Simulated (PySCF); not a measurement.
C4H3N3OS

```yaml
atoms:
  - { symbol: C, position_ang: [2.2812, 0.1277, 0.3601] }
  - { symbol: O, position_ang: [1.4775, -1.0088, 0.0576] }
  - { symbol: C, position_ang: [0.1858, -0.7952, -0.0043] }
  - { symbol: N, position_ang: [-0.4387, 0.3218, 0.1646] }
  - { symbol: C, position_ang: [-1.7729, 0.1121, 0.0196] }
  - { symbol: C, position_ang: [-2.6804, 1.1879, 0.1591] }
  - { symbol: N, position_ang: [-3.3998, 2.0702, 0.2760] }
  - { symbol: N, position_ang: [-2.1879, -1.0995, -0.2485] }
  - { symbol: S, position_ang: [-0.9275, -2.1240, -0.3496] }
  - { symbol: H, position_ang: [3.3074, -0.2304, 0.3705] }
  - { symbol: H, position_ang: [2.1499, 0.8997, -0.3997] }
  - { symbol: H, position_ang: [2.0065, 0.5378, 1.3334] }
```

Geometry: GFN2-xTB.

Level of theory: PBE0/def2-SVPD, SCF density, gas phase in PySCF.

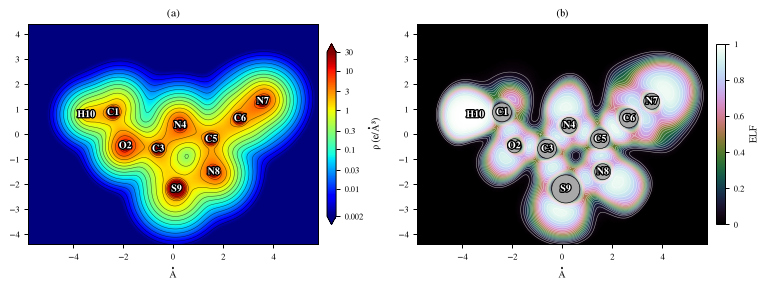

Figure 1. (a) electron density; (b) ELF on the plane of atoms N4, C5 and N8. Grey discs cover the atomic cores in the ELF map.

Describe what can be read from this map.

Answer.
- The section cuts through C, O, N, S and H sites.
- C–N (1.14 Å): ρ is about 3.6 e/Å³ halfway; the ELF peaks at about 0.85 between the atoms; a short, multiple covalent bond.
- C–O (1.31 Å): ρ at the midpoint is about 2.6 e/Å³; the ELF peaks at about 0.90 between the atoms (a polar covalent bond).
- C–C (1.41 Å): ρ is about 2 e/Å³ halfway; the ELF peaks at about 0.95 between the atoms, as expected for localised, covalent bonding.
- S–N (1.63 Å): ρ is about 1.7 e/Å³ halfway; the ELF peaks at about 0.90 between the atoms; a covalent bond.
- C–S (1.77 Å): ρ is about 1.4 e/Å³ halfway; the ELF peaks at about 0.90 between the atoms: a covalent bond.
- The ELF also peaks beside S9, N8, O2, N4 and N7, away from the bonds: lone-pair regions.

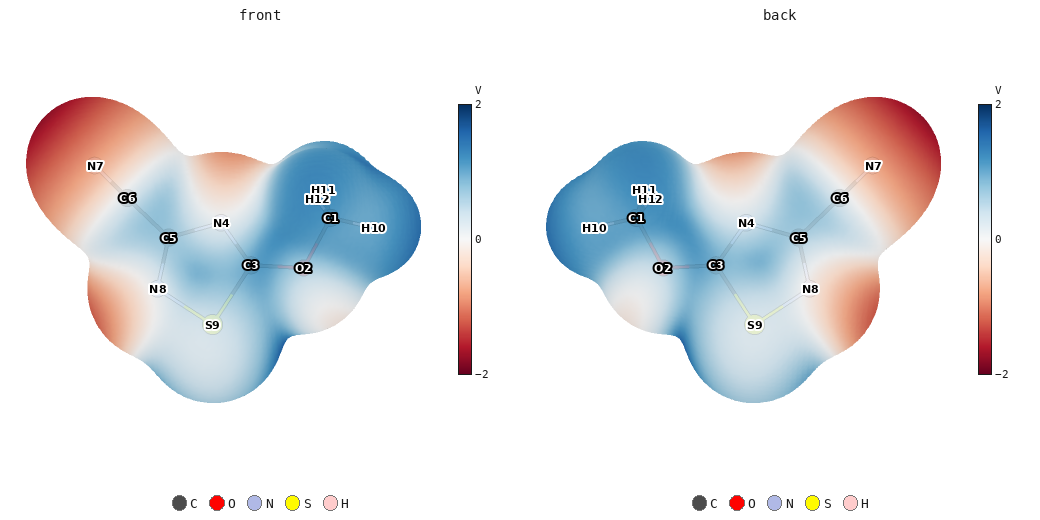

Figure 2. The electrostatic potential painted on the density surface at 0.002 e/bohr³, seen from the front and from behind; the colour scale runs from red (negative) to blue (positive).

Which sites attract a positive test charge, and which a negative one?

Answer. A positive charge is drawn to the negative regions and a negative charge to the positive ones. The most negative region (about −1.7 V, or −39 kcal/mol for a unit charge) lies over N7, the most positive (about +1.5 V, or +35 kcal/mol for a unit charge) over S9 and H10. N7 is a likely acceptor of a hydrogen bond.

What dipole moment does the calculation give?

Answer. Its dipole moment is 5.59 D.

Timing: a run of the TDDFT PBE0/def2-SVPD calculation behind this (12 atoms in its input) took 44 s (wall time) on one thread of Arm Neoverse V1, with a peak memory of 0.87 GiB. The host was shared, so the time is rough.
